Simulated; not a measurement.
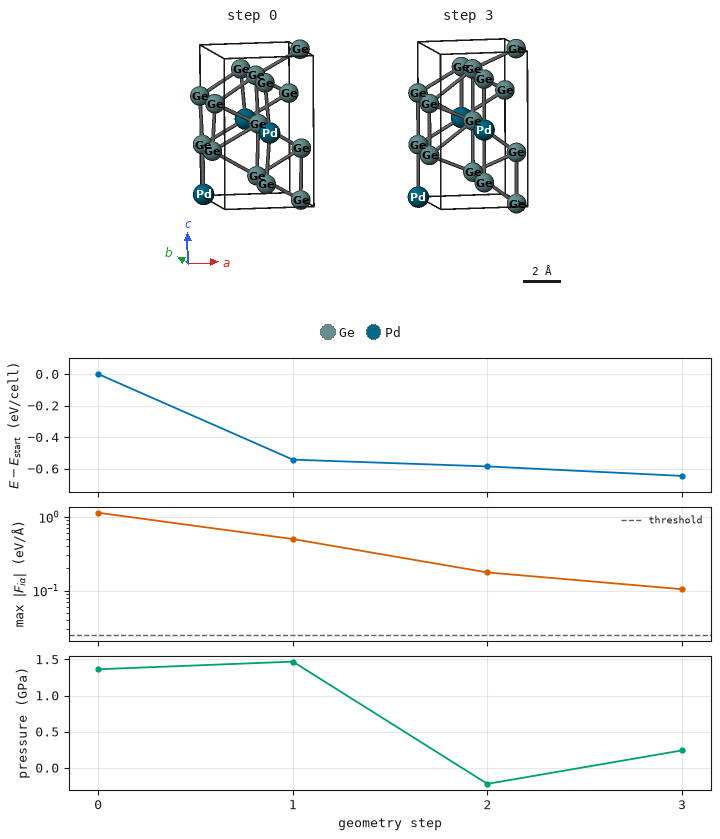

First and last geometry of a relaxation of solid Ge5Pd (a generated structure, set up in P1) (coarse preliminary run), with the history of the run. The picture is a ball-and-stick view of the cell of the calculation, seen slightly off an axis.

Theory: DFT PBE, scalar-relativistic, plane waves, PAW.

Input file:
```yaml
crystal:
  lattice:
    - [-2.4773872354, 4.2908282283, -0.0643350066]
    - [0.0843908599, -0.0325959859, 5.3677706654]
    - [7.1438564951, 4.1243751369, 0.0898526878]
  atoms:
    - { symbol: Ge, position: [0.4981186614, 0.5027609425, 0.1673367478] }
    - { symbol: Ge, position: [0.0325434268, 0.5089630123, 0.6535654877] }
    - { symbol: Ge, position: [-0.0054646432, 0.4883741228, 0.3422605215] }
    - { symbol: Ge, position: [0.4866802192, 0.4942096801, 0.8347316224] }
    - { symbol: Ge, position: [0.4715425831, 1.0226632167, 0.1552460021] }
    - { symbol: Ge, position: [-0.0065042218, 0.9900718704, 0.6618939244] }
    - { symbol: Ge, position: [0.02135294, -0.010046859, 0.3392336687] }
    - { symbol: Ge, position: [0.4583358666, 0.0050047898, 0.8309819054] }
    - { symbol: Ge, position: [-0.0088182283, 0.5118933353, -0.0033554269] }
    - { symbol: Ge, position: [0.5133662794, 0.4901144781, 0.5129469227] }
    - { symbol: Pd, position: [0.5083289087, 1.0055162979, 0.4972129368] }
    - { symbol: Pd, position: [0.0305182079, -0.0095248869, 0.0079456873] }
basis:
  ecutwfc: 420
kpoints:
  mp_grid: { grid: [4, 4, 4] }
hamiltonian:
  xc: pbe
scf:
  occupations: { method: gaussian, width: 0.2 }
  lower_state_search: "off"
output:
  forces: true
  stress: true
  eigenvalues: true
relax:
  adjacent_minimum: "off"
  f_tol: 0.025
  max_steps: 60
  cell: { stress_tol: 0.25 }
```

Command:
```bash
dft run input.yaml --threads 1 --pin off --max-ram 2560MiB --backend cpu --events-out ev --progress --plain --runs-dir out
```

Question: Did the run converge, and what did it change?

Answer: The run was cut off at its time limit before the relaxation converged, so the last structure is only a point on the way. Over 3 geometry steps the energy falls by 0.646 eV per cell of the calculation. Largest force component: 1.1 eV/Å at the start, 0.1 eV/Å at the end. Pressure: 1.36 GPa at the start and 0.24 GPa at the end. The atom that moves furthest relative to the cell is Ge3 (0.30 Å along [0 1 −3]). By element the largest moves are Ge 0.30 Å, Pd 0.17 Å. The drawn cell changes as follows: a 4.955 → 4.853 Å (−2.1 %), b 5.369 → 5.283 Å (−1.6 %), c 8.249 → 8.498 Å (+3.0 %), α 88.8° → 90.1°, γ 91.5° → 90.0°; the volume changes by −0.7 %. Near-neighbour distances that change, for instance: Ge8–Pd12 3.191 → 2.811 Å, Ge2–Ge4 2.703 → 3.026 Å, Ge5–Pd12 2.504 → 2.800 Å, Ge5–Ge7 3.126 → 2.840 Å. Among the angles between lasting bonds that change: Ge3–Ge1–Ge3 119.5° → 135.4°, Ge1–Ge3–Ge2 124.3° → 112.3°, Ge4–Ge9–Ge4 123.1° → 133.8°. The space group stays P1 (No. 1). Cost: 8.8 min on 1 thread of Arm Neoverse V1, with other jobs on the host, peak memory 0.83 GiB.

```tsv
step	E − E(0), meV/atom	largest force component, eV/Å	pressure, GPa	volume, Å³/atom
0	0.00	1.1420	1.36	18.277
1	-45.22	0.5017	1.47	17.926
2	-48.79	0.1768	-0.22	18.332
3	-53.81	0.1046	0.24	18.156
```
